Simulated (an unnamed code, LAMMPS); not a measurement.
# Free surface of ionic liquid ethylammonium methanesulfonate at 400 K (95 atoms): cheaper and dearer calculations compared, part 2 of 4

Aim: see how far forces, energy and gap of free surface of ionic liquid ethylammonium methanesulfonate at 400 K (95 atoms) move when the settings change, and what each change costs. A setting counts as converged where the r.m.s. difference of forces stays under 1 % of the r.m.s. force.

unnamed code; Kohn-Sham DFT, PBE+D3(BJ), PAW (set soft_2), plane waves.

The cell: 15 C, 5 N, 55 H, 5 S and 15 O. The network of contacts between molecules at the start is that of the classical potential that made the cell. Beside vacuum, support functions can miss their usual error bounds without a warning. Sampling is at Γ alone, for a cell whose shortest periodic width is 9 Å.

So far. Step 3 (Plane-wave single point): The r.m.s. force component of 1.2 eV/Å sets the scale for the differences below.

## 4. Support functions medium

The cell is solved in localised support functions. Besides, the program derives a nominal cutoff of 464 eV for this run, against the reference's 420.

This step: Kohn-Sham DFT, PBE+D3(BJ), PAW (set soft_2), localised support functions (medium) (unnamed code).

input.yaml reads:

```yaml
crystal:
  lattice:
    - [8.96413, 0.0, 0.0]
    - [0.0, 8.96413, 0.0]
    - [0.0, 0.0, 21.78341]
  atoms:
    [... the 95 atom lines of step 3 ...]
kpoints:
  mp_grid: { grid: [1, 1, 1] }
hamiltonian:
  xc: pbe
  dispersion: d3bj
scf:
  occupations: { method: fixed }
  eigensolver: { kind: { support_functions: { accuracy: medium } } }
  mixing: { beta: 0.2 }
  max_iter: 150
output:
  forces: true
  populations: true
  dos:
    method: { smearing: { sigma: 0.1 } }
    de: 0.1
    projected: { site_lists: { C: [C], H: [H], "N": ["N"], O: [O], S: [S] } }
  eigenvalues: true
```

Launch:

```bash
$ dft run input.yaml --threads 4 --pin off --max-ram 8192MiB --backend cpu --events-out ev --progress --plain --runs-dir out
```

What it wrote:

```text
Warning: scf.eigensolver.kind.support_functions: disabling space-group detection — the functions' gradient is summed over unrotated k-points, so no spatial operation reduces the k-mesh or symmetrises the density; time reversal is kept, so that k and −k are solved as one point where they differ and the mesh holds both, and exact exchange and, on two spinor components, a DFT+U term hold to it where the run has them: [...]
Warning: basis.ecutwfc = 464 eV, auto-derived: no grid that the accuracy of the support functions lays serves the files at the lower one that their records recommend; a deck with other species or settings can derive another value
settings of this run that can trade accuracy for cost: scf.eigensolver.kind.support_functions [...]
[...]
Crystal: 95 atoms, lattice volume = 1750.420 Å³
Basis set: ecut = 464 eV, 39749 PW (Γ), exchange–correlation on 144×144×320 points (8 copies of the dense FFT grid, shifted against one another)
Bands: 156, of which v1, the nominal top of the filled ones, is band 130 counted from 1 (129 counted from 0)
Symmetry: 1 space group operations
k-points: 1
[...]
SCF iter   1: F=—  HF=-19601.942755 eV  |F-HF|=—  |Δ(HF+E_count)|=         —  Δρ=9.17e-2  dr2=1.53e2  ethr=1.00e-1
[...]
SCF iter  16: F=—  HF=-19587.954416 eV  |F-HF|=—  |Δ(HF+E_count)|=   4.00e-4  Δρ=1.12e-5  dr2=2.07e-6  ethr=3.60e-9  κ⁻¹=3.5e-5(r=7)
SCF iter  17: F=-19587.954562 eV  HF=-19587.954562 eV  |F-HF|=1.09e-7  |Δ(HF+E_count)|=   1.45e-4  Δρ=6.99e-6  dr2=7.97e-7  ethr=7.97e-10
SCF 1 converged in 17 iterations: F = -19587.957139 eV  dr2 = 7.97e-7
[...]
output.dos: on the support functions the solved levels are converged up to 6.234 eV from the Fermi level, so that the curves end at 5.584 eV, below the run's highest bands: a larger scf.n_extra_bands or scf.max_iter (beside forces or a stress its default or more) can extend them
SCF converged after 17 iterations
Stability not checked: this state was not tested for a lower state beside it, because the mixer in use, unlike msr1, does not test its closes by its own steps (another_mixer; see scf.mixing.algorithm and scf.lower_state_search)
Free energy (F): -19587.957139 eV
[...]
Internal energy: -19587.957139 eV  (E = F + TS)
E sigma→0 (E₀):  -19587.957139 eV
Fermi energy:    -2.483355 eV
[...]
Σ components = -19587.957139   (vs F -19587.957139, Δ=0.00e0)
--- Forces (eV/Å), atoms counted from 1 ---
  atom   1  C      0.04385464    -0.22058948    -2.69194545
  atom   2  C      0.09743923     0.24494893     1.27260270
  atom   3  N     -1.31391861    -0.01281417    -0.72986059
  atom   4  H      1.16879196     2.56145899     1.81482679
[...]
atom  95  H      1.54890630    -0.32008197    -0.82748737
  max |Σ_I F_I| component: 1.91e-3 eV/Å
--- Band table (eV) ---
[...]
--- Löwdin populations: 95 sites ---
  site symbol       q [e]
     0      C      4.5027
     1      C      4.1546
     2      N      5.3642
[...]
94      H      0.8029
  spilling = 0.019069 (of n_electrons = 260.000000)
[...]
```

The job ended after 2 min (4 threads of Arm Neoverse V2, shared host; peak memory 3.8 GiB; 7.6 min of CPU time).

The program notes that the band table was not solved further than the SCF left it and it switched symmetry off.

Keys that differ from the reference: support_functions.accuracy = "medium", scf.max_iter = 150 and scf.mixing.beta = 0.2.

Forces differ from the reference by 5.8 meV/Å r.m.s., 0.48 % of their size, within a tolerance of 1 %; the energy by -4.2 meV/atom. It took 2 min and 17 cycles; the reference's time can't be set against it, since the two runs asked for unlike analyses.

## 5. Isolated slab (cell lengthened by the program)

Periodic images along the normal couple through the vacuum; this run cuts them off.

This step: Kohn-Sham DFT, PBE+D3(BJ), PAW (set soft_2), plane waves (unnamed code).

input.yaml reads:

```yaml
crystal:
  lattice:
    - [8.96413, 0.0, 0.0]
    - [0.0, 8.96413, 0.0]
    - [0.0, 0.0, 21.78341]
  atoms:
    [... the 95 atom lines of step 3 ...]
  periodic: [true, true, false]
kpoints:
  mp_grid: { grid: [1, 1, 1] }
hamiltonian:
  xc: pbe
  dispersion: d3bj
scf:
  occupations: { method: fixed }
output:
  forces: true
  populations: true
  dos:
    method: { smearing: { sigma: 0.08 } }
    de: 0.1
    projected: { site_lists: { C: [C], H: [H], "N": ["N"], O: [O], S: [S] } }
  eigenvalues: true
  write_density: true
  write_potential: true
  volumetric_format: npy
```

What it wrote:

```text
Warning: crystal.periodic: the lattice vector that does not repeat stood 0.000° off the slab's normal, 21.783 Å along it as the deck builds it. The run solves the slab on a vector along the normal, 50.175 Å long, with every atom where it was (on the deck's vector they left 8.60 Å outside them, and the widest stretch free of ions among them is 0.73 Å). [...]
crystal.periodic: the lattice vector that does not repeat stood 0.000° off the slab's normal, 21.783 Å along it as the deck builds it. The run solves the slab on a vector along the normal, 50.175 Å long, with every atom where it was (on the deck's vector they left 8.60 Å outside them, [...]
[...]
Crystal: 95 atoms, lattice volume = 4031.872 Å³
Basis set: ecut = 420 eV, 78663 PW (Γ), exchange–correlation on 120×120×720 points (8 copies of the dense FFT grid, shifted against one another)
Bands: 225, of which v1, the nominal top of the filled ones, is band 130 counted from 1 (129 counted from 0)
Symmetry: 1 space group operations
[...]
k-points: 1
[...]
SCF iter   1: F=—  HF=-19587.658105 eV  |F-HF|=—  |Δ(HF+E_count)|=         —  Δρ=2.46e-3  dr2=3.78e-1  ethr=1.77e-3  ⟨swp⟩=5.0  Hψ=948  notcnv=0  defer=93
[...]
SCF iter   8: F=—  HF=-19587.548708 eV  |F-HF|=—  |Δ(HF+E_count)|=   1.33e-6  Δρ=3.37e-6  dr2=2.91e-7  ethr=8.78e-10  ⟨swp⟩=2.0  Hψ=263  notcnv=0  defer=93
SCF iter   9: F=-19587.548708 eV  HF=-19587.548708 eV  |F-HF|=4.30e-8  |Δ(HF+E_count)|=   2.47e-7  Δρ=1.30e-6  dr2=4.23e-8  ethr=3.85e-11  ⟨swp⟩=41.0  Hψ=3042  notcnv=0
SCF 1 converged in 9 iterations: F = -19587.548708 eV  dr2 = 4.23e-8
[...]
SCF converged after 9 iterations
Free energy (F): -19587.548708 eV
[...]
Internal energy: -19587.548708 eV  (E = F + TS)
E sigma→0 (E₀):  -19587.548708 eV
Fermi energy:    -5.197253 eV
[...]
Σ components = -19587.548708   (vs F -19587.548708, Δ=0.00e0)
--- Forces (eV/Å), atoms counted from 1 ---
  atom   1  C      0.05220122    -0.22078775    -2.70194452
  atom   2  C      0.08501448     0.24258127     1.27894430
  atom   3  N     -1.30899798    -0.00005608    -0.72489624
  atom   4  H      1.17248003     2.56957287     1.82278290
[...]
atom  95  H      1.54400393    -0.32066812    -0.82370579
  max |Σ_I F_I| component: 5.72e-5 eV/Å
--- Band table (eV) ---
[...]
° read free of the cell's end (the report's vacuum.weakly_bound_levels)
--- Löwdin populations: 95 sites ---
  site symbol       q [e]
     0      C      4.5028
     1      C      4.1547
     2      N      5.3645
[...]
94      H      0.8023
  spilling = 0.019051 (of n_electrons = 260.000000)
```

Wall time 33 s (4 threads); peak memory 3.3 GiB.

The program notes that it set the height of the cell itself.

Forces differ from the reference by 3.5 meV/Å r.m.s., 0.29 % of their size; the energy by +0.059 meV/atom and the gap by -0.056 eV. It took 33 s and 9 cycles; the reference's time can't be set against it, since the two runs asked for unlike analyses.

The run gave:

* free energy: -19587.5487 eV
* free energy per atom: -206.1847 eV/atom
* SCF cycles: 9
* r.m.s. force component: 1.226 eV/Å
* longest force: 5.415 eV/Å
* Fermi energy: -5.197 eV
* gap (highest filled to lowest empty level): 4.125 eV
* potential 4.5 Å over the upper face: 5.299 eV
* potential 4.5 Å under the lower face: 5.095 eV
* spilling of the projection: 0.01905

Length of the force by element:

| element | coordination | atoms | mean length of the force (eV/Å) | spread | least | most |
| --- | --- | --- | --- | --- | --- | --- |
| C | all | 15 | 2.48 | 1.10 | 0.558 | 4.22 |
| H | all | 55 | 1.21 | 0.693 | 0.276 | 3.36 |
| N | all | 5 | 2.65 | 1.38 | 0.786 | 4.71 |
| O | all | 15 | 2.21 | 1.23 | 0.275 | 4.63 |
| S | all | 5 | 3.35 | 1.68 | 1.38 | 5.41 |

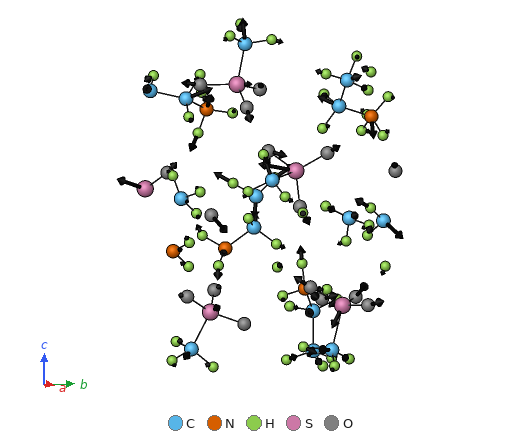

Forces as arrows; the longest in the cell is 5.41 eV/Å. Bonds to atoms that aren't drawn are left out. Some periodic images of atoms are drawn too.

Löwdin charges by element (they lack the spilled electrons, 0.052 e an atom on average):

```
element  coordination  atoms  mean charge (e)  spread   least    most
      C           all     15           -0.427   0.219  -0.702  -0.138
      H           all     55            0.244  0.0643   0.162   0.368
      N           all      5           -0.356   0.014  -0.378  -0.338
      O           all     15           -0.811  0.0158  -0.840  -0.786
      S           all      5             2.37  0.0385    2.32    2.42
```

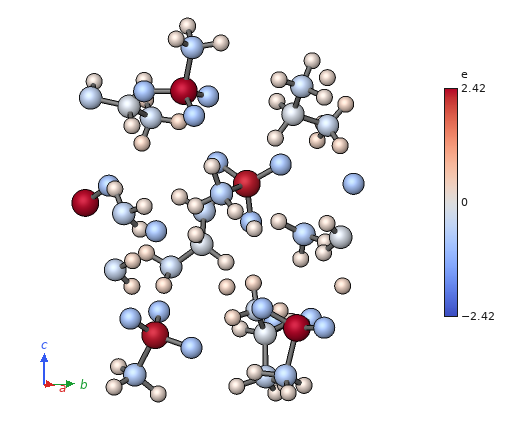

Atoms coloured by Löwdin charge. Bonds to atoms that aren't drawn are left out. Some periodic images of atoms are drawn too.

Density of states as counts of states in windows of 1 eV (from the Fermi level), total and the larger projections:

```csv
from (eV),to (eV),total,O p,C p,H s,N p,C s
-14,-13,11.0,0.1,0.7,2.8,0.8,5.5
-13,-12,7.0,0.1,0.1,1.7,0.1,3.1
-12,-11,2.0,0.0,0.0,0.6,0.0,0.9
-11,-10,7.7,0.1,1.1,2.3,1.5,2.4
-10,-9,6.2,0.9,0.7,1.5,1.3,0.9
-9,-8,17.9,2.2,2.0,4.1,6.6,0.6
-8,-7,8.2,0.9,1.3,1.5,2.7,0.2
-7,-6,18.7,4.4,5.4,2.6,2.2,0.4
-6,-5,29.1,8.3,8.1,4.2,2.2,0.1
-5,-4,24.3,3.9,11.6,6.5,1.1,0.1
-4,-3,24.9,4.5,11.7,6.8,1.1,0.0
-3,-2,24.8,16.3,3.8,3.1,0.6,0.0
-2,-1,22.3,17.6,2.4,0.9,0.2,0.2
-1,0,14.5,12.9,0.9,0.2,0.1,0.1
0,1,1.3,1.3,0.0,0.0,0.0,0.0
1,4,0.0,0.0,0.0,0.0,0.0,0.0
4,5,5.9,0.1,0.2,1.8,0.0,0.6
```

The curve was stored every 0.10 eV, coarse against its broadening of 0.08 eV, so these counts are rough.

With fixed occupations the program's Fermi level is the highest filled level; weight inside the gap is the broadening of levels at its edges.

Between -24 and -14 eV lie 40 more states.

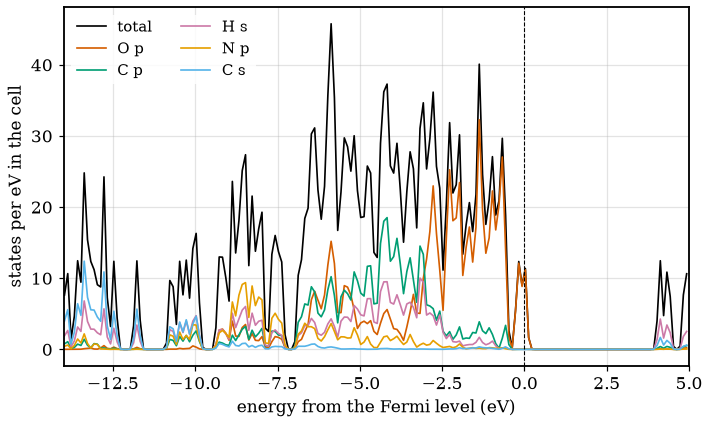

Total and projected density of states, with the broadening of the input.

The levels nearest the highest filled one (over half full), pooled over k-points and spins:

```csv
level less the highest filled one (eV),occupation
-0.808,2
-0.704,2
-0.656,2
-0.587,2
-0.189,2
0,2
4.12,0
4.36,0
4.89,0
5.25,0
5.37,0
5.46,0
```

Planar average of the electrostatic potential energy along the normal, with the Fermi level as zero, after a running mean with a triangular window 4 Å wide at its base:

```
height (Å)  potential energy (eV)
       0.0                   5.10
       2.0                   5.09
       4.0                   4.02
       6.0                   1.50
       7.9                   0.95
      10.0                   0.88
      12.0                   1.21
      14.1                   1.80
      16.0                   1.85
      18.0                   4.66
      20.1                   5.29
      22.0                   5.30
      24.0                   5.30
      26.1                   5.30
      28.0                   5.30
      30.0                   5.30
      32.1                   5.30
      34.0                   5.30
      36.0                   5.23
      38.0                   5.10
      40.0                   5.10
      42.1                   5.10
      44.0                   5.10
      46.0                   5.10
      48.1                   5.10
      50.0                   5.10
```

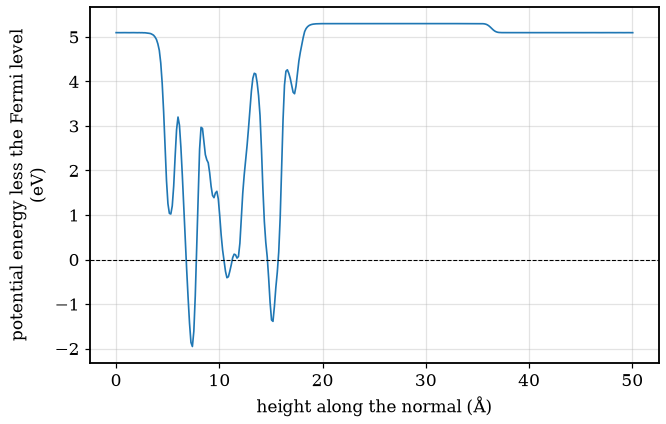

Planar average of the electrostatic potential energy; the dashed line is the Fermi level.

(Part 2 of 4 ends here.)

[Logs are printed without paths, hosts, clocks, repeated set-up lines and the standing remarks that a program may print on its own settings, such as how far it seeks lower states.]

[Hosts, paths, dates, database ids (printed as entryN), source tags and the programs' standing remarks are cut or masked in the printed files.]
